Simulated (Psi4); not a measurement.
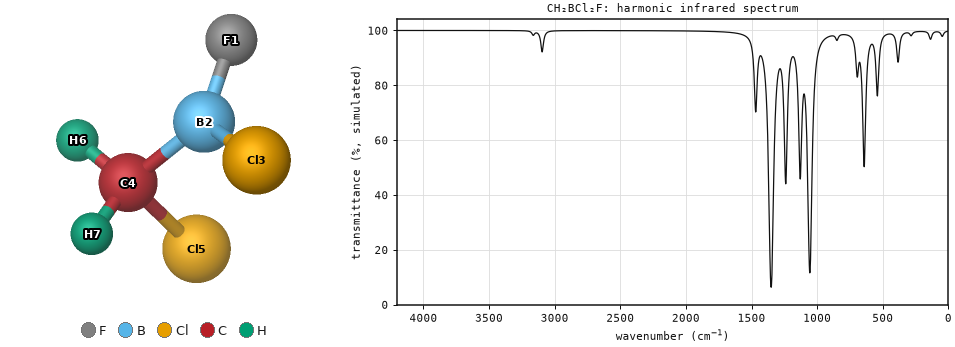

Infrared spectrum of CH₂BCl₂F, SMILES FB(Cl)CCl. Unscaled harmonic wavenumbers and double-harmonic intensities, B3LYP/def2-TZVP (dispersion D3(BJ)), Psi4, at a geometry relaxed at this level, isolated molecule. Lorentzian lines of 24 cm⁻¹ full width. Close modes add up in the curve.

Which lines are the most intense?

1350.6 cm⁻¹ (232.4 km/mol), 1055.9 cm⁻¹ (180.3 km/mol) and 1239.5 cm⁻¹ (65.1 km/mol).

Which is the highest mode?

3163.4 cm⁻¹ (1.3 km/mol), a very weak line.

List the modes.

| cm⁻¹ | km/mol |
| --- | --- |
| 47.1 | 1.7 |
| 136.3 | 2.6 |
| 284.0 | 1.3 |
| 383.6 | 10.0 |
| 541.1 | 22.0 |
| 641.9 | 56.9 |
| 694.7 | 12.5 |
| 849.2 | 1.9 |
| 1055.9 | 180.3 |
| 1129.0 | 59.8 |
| 1239.5 | 65.1 |
| 1350.6 | 232.4 |
| 1468.3 | 27.1 |
| 3095.5 | 6.9 |
| 3163.4 | 1.3 |

Note: one conformer of a flexible molecule.

Timing: the Psi4 run behind this (7 atoms in its input) took 8.7 min on one thread of AMD EPYC 7R43 (Zen 3). Command: `psi4 -n 1 ch2bcl2f.dat ch2bcl2f.out`. The host was shared, so the time is rough.
